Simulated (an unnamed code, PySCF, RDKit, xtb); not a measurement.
# BSi2H5O2: from the formula to a structure, part 2 of 3

Task: start from the formula BSi2H5O2, draw up candidate structures, narrow them down in stages, and characterise the one that lies lowest at 298.15 K.

xtb, the unnamed code and PySCF; isolated molecules. The steps go on from the part before.

**6. Refinement at PBE0-D3(BJ)/def2-SVP**

3 candidates are relaxed at PBE0-D3(BJ)/def2-SVP (chosen among the lowest in one piece). The first, c640a:

The input, input.yaml:

```yaml
crystal:
  periodic: [false, false, false]
  atoms:
    - {symbol: B, position_ang: [-0.352664, 1.224476, -1.098648]}
    - {symbol: O, position_ang: [0.513737, 0.250776, -0.755885]}
    - {symbol: O, position_ang: [-1.069435, 1.819305, -0.124267]}
    - {symbol: Si, position_ang: [0.692492, -0.210921, 0.823787]}
    - {symbol: Si, position_ang: [-0.891184, 1.364093, 1.458510]}
    - {symbol: H, position_ang: [-0.479347, 1.546122, -2.217356]}
    - {symbol: H, position_ang: [0.357086, -1.636990, 0.808816]}
    - {symbol: H, position_ang: [2.114330, 0.017690, 1.095574]}
    - {symbol: H, position_ang: [-2.238807, 0.946213, 1.853957]}
    - {symbol: H, position_ang: [-0.477061, 2.598420, 2.131111]}
basis:
  gaussian:
    orbitals: def2-SVP
hamiltonian:
  xc: {name: PBE0}
  dispersion: d3bj
scf:
  lower_state_search: "off"
relax:
  f_tol: 0.003
```

Launch:

```sh
$ dft run input.yaml --threads 2 --pin off --max-ram 4350MiB --events-out events.jsonl --progress --plain --runs-dir runs
```

Output, shortened:

```text
Warning: RAYON_NUM_THREADS=2 ignored (pool sized by the plan → 2); use --threads N
[...]
Functional definition: PBE0
  name "PBE0"
[...]
1057 factors; integrals over basis functions are off by at most 5.2e-4 eV
[...]
mean field -20590.22537741 eV, -756.6768260638 hartree, gradient 3.0e-6 eV, S^2 0.000000; 0 other end points of the search recorded, 0 dependent functions left out
[...]
Atom 6 at     0.343026    -1.645518     0.935617 Å, force    -0.000010    -0.000058    -0.000054 eV/Å
Atom 7 at     2.103482     0.011101     1.215690 Å, force     0.000102    -0.000010    -0.000054 eV/Å
Atom 8 at    -2.201020     0.885675     1.955315 Å, force    -0.000090     0.000035    -0.000021 eV/Å
Atom 9 at    -0.440552     2.542302     2.235289 Å, force    -0.000008     0.000088    -0.000009 eV/Å
Dipole moment:     0.053382    -0.136537     0.472152 e Å
Checks for a lower state left out: stability, starts, cluster_reference, orbital_swaps, neighbouring_geometries, increment
```

Run time: 24 s. Hardware: 2 threads of Intel Xeon Platinum 8259CL at 2.50GHz (Skylake/Cascade Lake), shared host; peak memory 0.21 GiB.

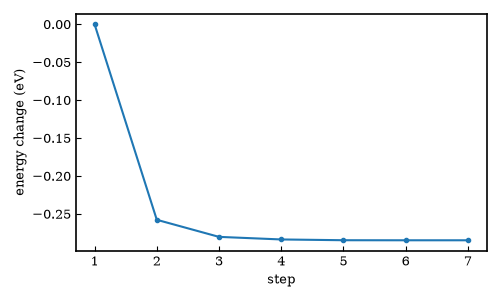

Energy along the run, all evaluated steps.

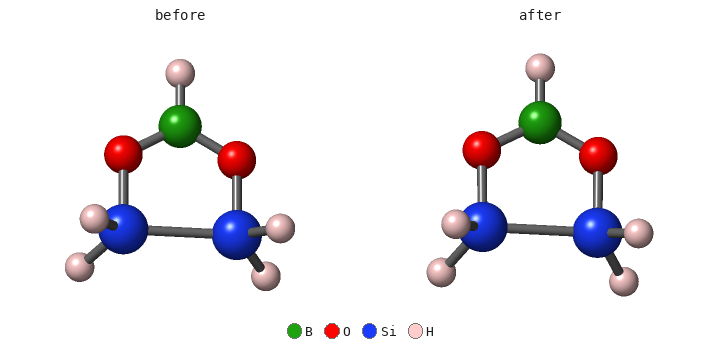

Before and after, at one scale.

After the run. Bond lengths: B1–O2 1.370 Å, B1–O3 1.370 Å, O2–Si4 1.701 Å, O3–Si5 1.701 Å, Si4–Si5 2.349 Å, B1–H6 1.206 Å, Si4–H7 1.490 Å, Si4–H8 1.490 Å, Si5–H9 1.490 Å, Si5–H10 1.490 Å. Some angles: B1–O2–Si4 119.1°, O2–B1–O3 120.7°, B1–O3–Si5 119.1°, O2–Si4–Si5 90.5°, O3–Si5–Si4 90.5°, O2–B1–H6 119.7°, O3–B1–H6 119.7°, O2–Si4–H7 109.8°, O2–Si4–H8 109.8°, Si5–Si4–H7 117.6°.

**7. Ranking at PBE0-D3(BJ)/def2-SVP**

```csv
label,spin,r2SCAN-D4/def2-SVP (kcal/mol),"PBE0-D3(BJ)/def2-SVP, relaxed (kcal/mol)",time
c640a,singlet,0.0,0.0,24 s
c738a,singlet,13.8,13.6,24 s
c216b,singlet,24.6,27.2,71 s
```

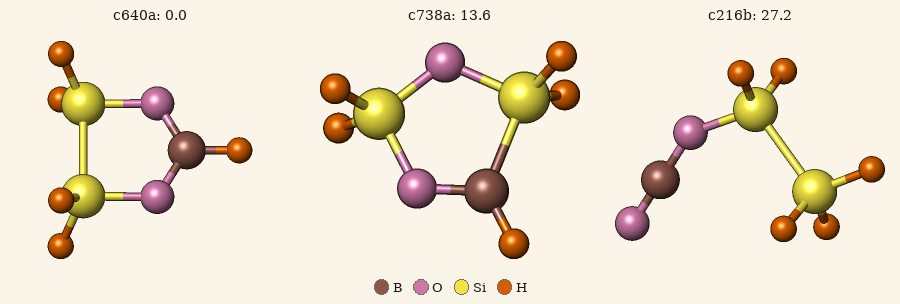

The relaxed structures, with energies at PBE0-D3(BJ)/def2-SVP in kcal/mol.

**8. Harmonic analysis of the finalists**

The lowest few in one piece go on as finalists. Harmonic vibrations at PBE0-D3(BJ)/def2-SVP test each finalist and give the zero-point energy and the thermal terms. The first, c640a:

The input, input.yaml:

```yaml
crystal:
  periodic: [false, false, false]
  atoms:
    - symbol: B
      position_ang: [-0.360956, 1.246840, -1.175551]
    - symbol: O
      position_ang: [0.523812, 0.252182, -0.853251]
    - symbol: O
      position_ang: [-1.099281, 1.866972, -0.202745]
    - symbol: Si
      position_ang: [0.696663, -0.206813, 0.775198]
    - symbol: Si
      position_ang: [-0.904858, 1.386610, 1.417086]
    - symbol: H
      position_ang: [-0.491168, 1.579833, -2.327049]
    - symbol: H
      position_ang: [0.343026, -1.645518, 0.935617]
    - symbol: H
      position_ang: [2.103482, 0.011101, 1.215690]
    - symbol: H
      position_ang: [-2.201020, 0.885675, 1.955315]
    - symbol: H
      position_ang: [-0.440552, 2.542302, 2.235289]
basis:
  gaussian:
    orbitals: def2-SVP
hamiltonian:
  xc: pbe0
  dispersion: d3bj
scf:
  lower_state_search: "off"
phonons: {}
```

Launch:

```sh
$ dft run input.yaml --threads 2 --pin off --max-ram 4350MiB --events-out events.jsonl --progress --plain --runs-dir runs
```

Output, shortened:

```text
Warning: RAYON_NUM_THREADS=2 ignored (pool sized by the plan → 2); use --threads N
[... 2 set-up lines as earlier in the session ...]
[...]
1058 factors; integrals over basis functions are off by at most 4.9e-4 eV
[...]
mean field -20590.51296260 eV, -756.6873946247 hartree, gradient 8.9e-6 eV, S^2 0.000000; 0 other end points of the search recorded, 0 dependent functions left out
[...]
Atom 9 at    -0.440552     2.542302     2.235289 Å, force    -0.000005     0.000098    -0.000003 eV/Å
Dipole moment:     0.053382    -0.136537     0.472152 e Å
Vibrations: 132.40 273.89 337.60 363.18 442.50 598.71 639.74 703.14 708.93 720.69 751.58 761.32 878.02 908.07 944.01 959.89 1112.80 1191.42 1359.41 2246.57 2252.10 2253.03 2260.09 2661.93 cm⁻¹, zero-point energy 1.578383 eV
Checks for a lower state left out: stability, starts, cluster_reference, orbital_swaps, neighbouring_geometries, increment
```

It took 2.8 min on 2 threads of Intel Xeon Platinum 8259CL at 2.50GHz (Skylake/Cascade Lake), shared host; peak memory 0.22 GiB.

**9. Zero-point energy and free-energy terms**

At 298.15 K and 1 atm, ideal gas, rigid rotor and harmonic oscillator:

```csv
label,SMILES,spin,point group,lowest mode (cm⁻¹),zero-point (kcal/mol),G − E (kcal/mol)
c640a,B1O[SiH2][SiH2]O1,singlet,C2v,132,36.4,18.2
c738a,B1O[SiH2]O[SiH2]1,singlet,Cs,134,36.2,17.7
c216b,O=BO[SiH2][SiH3],singlet,Cs,12i,33.9,13.7
```

c216b keeps an imaginary mode, a small one that points to a nearly free motion; the harmonic terms are rough for it.

**10. The final energy**

Single points at CCSD(T)/def2-SVP + MP2/def2-TZVPP - MP2/def2-SVP on the refined geometries decide the order.

c640a, CCSD(T)/def2-SVP:

The input, input.yaml:

```yaml
crystal:
  periodic: [false, false, false]
  atoms:
    - {symbol: B, position_ang: [-0.360956, 1.246840, -1.175551]}
    - {symbol: O, position_ang: [0.523812, 0.252182, -0.853251]}
    - {symbol: O, position_ang: [-1.099281, 1.866972, -0.202745]}
    - {symbol: Si, position_ang: [0.696663, -0.206813, 0.775198]}
    - {symbol: Si, position_ang: [-0.904858, 1.386610, 1.417086]}
    - {symbol: H, position_ang: [-0.491168, 1.579833, -2.327049]}
    - {symbol: H, position_ang: [0.343026, -1.645518, 0.935617]}
    - {symbol: H, position_ang: [2.103482, 0.011101, 1.215690]}
    - {symbol: H, position_ang: [-2.201020, 0.885675, 1.955315]}
    - {symbol: H, position_ang: [-0.440552, 2.542302, 2.235289]}
basis:
  gaussian: {orbitals: def2-SVP}
correlation: {method: ccsd_t, frozen_orbitals: {O: 1, Si: 5, B: 1, H: 0}}
```

Launch:

```sh
$ dft run input.yaml --threads 2 --pin off --max-ram 4350MiB --events-out events.jsonl --progress --plain --runs-dir runs
```

Output, shortened:

```text
Warning: RAYON_NUM_THREADS=2 ignored (pool sized by the plan → 2); use --threads N
Functional definition: HF
  name "HF"
[...]
987 factors; integrals over basis functions are off by at most 1.1e-3 eV
[...]
mean field -20545.58063082 eV, -755.0361618878 hartree, gradient 7.1e-6 eV, S^2 0.000000; 0 other end points of the search recorded, 0 dependent functions left out
13 core orbitals not correlated: weight in the atoms' cores, before any rotation towards them, 1.000 or more for the frozen orbitals, at most 0.000 for the correlated occupied ones
reference -20545.58063082 eV, -755.0361618878 hartree; 14, 14 occupied and 76, 76 virtual orbitals, 987 factors
second order -17.15942244 eV of doubles, -0.00000000 eV of singles
cycle   1  -17.74611988 eV  change   -5.9e-1 eV  update   1.2e-1
[...]
cycle  10  -18.42342195 eV  change   -2.9e-6 eV  update   9.1e-6
perturbative correction -0.50551295 eV, -0.0185772581 hartree
Total energy: -20564.50956572 eV, -755.7317874149 hartree
```

It took 7.2 s on 2 threads of Intel Xeon Platinum 8259CL at 2.50GHz (Skylake/Cascade Lake), shared host; peak memory 0.43 GiB.

**11. c640a at MP2/def2-TZVPP**

input.yaml: that of step 10 with these lines changed.

```diff
@@ -14,3 +14,6 @@
 basis:
-  gaussian: {orbitals: def2-SVP}
-correlation: {method: ccsd_t, frozen_orbitals: {O: 1, Si: 5, B: 1, H: 0}}
+  gaussian:
+    orbitals: def2-TZVPP
+correlation:
+  method: mp2
+  frozen_orbitals: {O: 1, Si: 5, B: 1, H: 0}
```

Launch:

```sh
$ dft run input.yaml --threads 2 --pin off --max-ram 4350MiB --events-out events.jsonl --progress --plain --runs-dir runs
```

Output, shortened:

```text
Warning: RAYON_NUM_THREADS=2 ignored (pool sized by the plan → 2); use --threads N
[... 2 set-up lines as earlier in the session ...]
[...]
1471 factors; integrals over basis functions are off by at most 9.3e-4 eV
[...]
mean field -20557.24884894 eV, -755.4649609949 hartree, gradient 5.8e-6 eV, S^2 0.000000; 0 other end points of the search recorded, 0 dependent functions left out
13 core orbitals not correlated: weight in the atoms' cores, before any rotation towards them, 1.000 or more for the frozen orbitals, at most 0.000 for the correlated occupied ones
reference -20557.24884894 eV, -755.4649609949 hartree; 14, 14 occupied and 220, 220 virtual orbitals, 1471 factors
second order -21.65714077 eV of doubles, -0.00000000 eV of singles
Total energy: -20578.90598971 eV, -756.2608462385 hartree
```

Run time: 6.9 s. Hardware: 2 threads of Intel Xeon Platinum 8259CL at 2.50GHz (Skylake/Cascade Lake), shared host; peak memory 0.62 GiB.

**12. c738a at CCSD(T)/def2-SVP**

The input, input.yaml:

```yaml
crystal:
  periodic: [false, false, false]
  atoms:
    - {symbol: B, position_ang: [-1.230496, 1.204273, -0.529971]}
    - {symbol: O, position_ang: [-0.450359, 0.166218, -0.918321]}
    - {symbol: O, position_ang: [0.646865, 0.666920, 1.425909]}
    - {symbol: Si, position_ang: [0.792522, -0.355329, 0.132613]}
    - {symbol: Si, position_ang: [-0.598545, 1.828563, 1.315728]}
    - {symbol: H, position_ang: [-2.112909, 1.579905, -1.267923]}
    - {symbol: H, position_ang: [0.527862, -1.769367, 0.495805]}
    - {symbol: H, position_ang: [2.089391, -0.197578, -0.570729]}
    - {symbol: H, position_ang: [-1.543261, 1.653818, 2.461060]}
    - {symbol: H, position_ang: [-0.009382, 3.199002, 1.413479]}
basis:
  gaussian:
    orbitals: def2-SVP
correlation:
  method: ccsd_t
  frozen_orbitals: {O: 1, Si: 5, B: 1, H: 0}
```

Launch:

```sh
$ dft run input.yaml --threads 2 --pin off --max-ram 4350MiB --events-out events.jsonl --progress --plain --runs-dir runs
```

Output, shortened:

```text
Warning: RAYON_NUM_THREADS=2 ignored (pool sized by the plan → 2); use --threads N
[... 2 set-up lines as earlier in the session ...]
[...]
986 factors; integrals over basis functions are off by at most 1.1e-3 eV
[...]
mean field -20545.09590092 eV, -755.0183483925 hartree, gradient 6.5e-6 eV, S^2 0.000000; 0 other end points of the search recorded, 0 dependent functions left out
13 core orbitals not correlated: weight in the atoms' cores, before any rotation towards them, 1.000 or more for the frozen orbitals, at most 0.000 for the correlated occupied ones
reference -20545.09590092 eV, -755.0183483925 hartree; 14, 14 occupied and 76, 76 virtual orbitals, 986 factors
second order -17.16253360 eV of doubles, -0.00000000 eV of singles
cycle   1  -17.73133672 eV  change   -5.7e-1 eV  update   1.2e-1
[...]
cycle  10  -18.41745871 eV  change   -4.6e-7 eV  update   8.0e-6
perturbative correction -0.49525098 eV, -0.0182001379 hartree
Total energy: -20564.00861060 eV, -755.7133776541 hartree
```

Run time: 6.9 s. Hardware: 2 threads of Intel Xeon Platinum 8259CL at 2.50GHz (Skylake/Cascade Lake), shared host; peak memory 0.43 GiB.

**13. Free energies and the winner**

Energies in kcal/mol from c640a; G adds the thermal terms to the CCSD(T)/def2-SVP + MP2/def2-TZVPP - MP2/def2-SVP energy. The columns left of the relaxed level are at the tight-binding geometries.

```csv
label,SMILES,spin,GFN2-xTB,HF/STO-3G,r2SCAN-D4/def2-SVP,PBE0-D3(BJ)/def2-SVP,HF/def2-SVP,MP2/def2-SVP,CCSD(T)/def2-SVP + MP2/def2-TZVPP - MP2/def2-SVP,G,share at equilibrium,T1
c640a,B1O[SiH2][SiH2]O1,singlet,0.0,0.0,0.0,0.0,0.0,0.0,0.0,0.0,100.0 %,0.015
c738a,B1O[SiH2]O[SiH2]1,singlet,4.5,29.7,13.8,13.6,11.2,11.1,6.8,6.3,< 0.1 %,0.015
c216b,O=BO[SiH2][SiH3],singlet,23.6,32.2,24.6,27.2,25.1,23.1,29.9,25.4,< 0.1 %,0.016
```

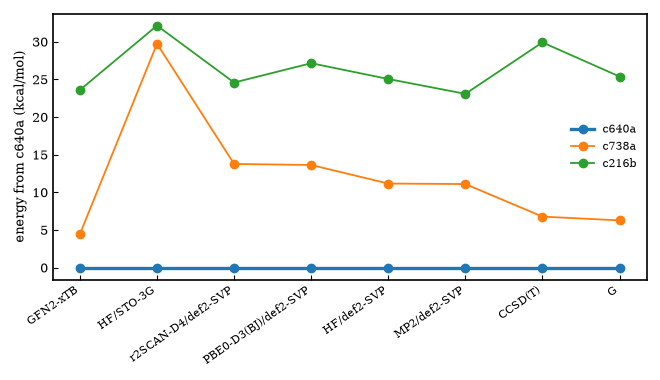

The finalists at each level, measured from c640a.

Lowest found: c640a, `B1O[SiH2][SiH2]O1`, a singlet of point group C2v. Bond lengths: B1–O2 1.370 Å, B1–O3 1.370 Å, O2–Si4 1.701 Å, O3–Si5 1.701 Å, Si4–Si5 2.349 Å, B1–H6 1.206 Å, Si4–H7 1.490 Å, Si4–H8 1.490 Å, Si5–H9 1.490 Å, Si5–H10 1.490 Å. Some angles: B1–O2–Si4 119.1°, O2–B1–O3 120.7°, B1–O3–Si5 119.1°, O2–Si4–Si5 90.5°, O3–Si5–Si4 90.5°, O2–B1–H6 119.7°, O3–B1–H6 119.7°, O2–Si4–H7 109.8°, O2–Si4–H8 109.8°, Si5–Si4–H7 117.6°.

```xyz
10

B    -0.3610    1.2468   -1.1756
O     0.5238    0.2522   -0.8533
O    -1.0993    1.8670   -0.2027
Si    0.6967   -0.2068    0.7752
Si   -0.9049    1.3866    1.4171
H    -0.4912    1.5798   -2.3270
H     0.3430   -1.6455    0.9356
H     2.1035    0.0111    1.2157
H    -2.2010    0.8857    1.9553
H    -0.4406    2.5423    2.2353
```

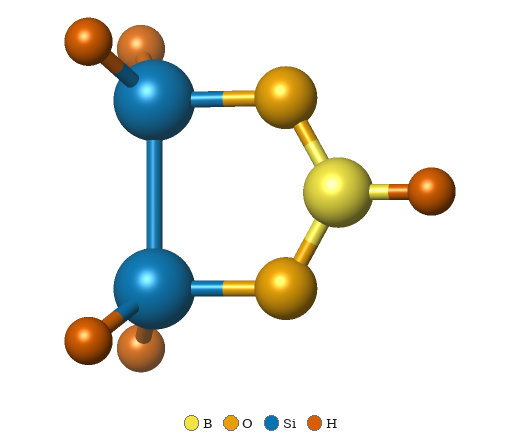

The lowest structure found, seen from a chosen angle (boron yellow, oxygen amber, silicon blue, hydrogen orange).

[end of part 2 of 3]
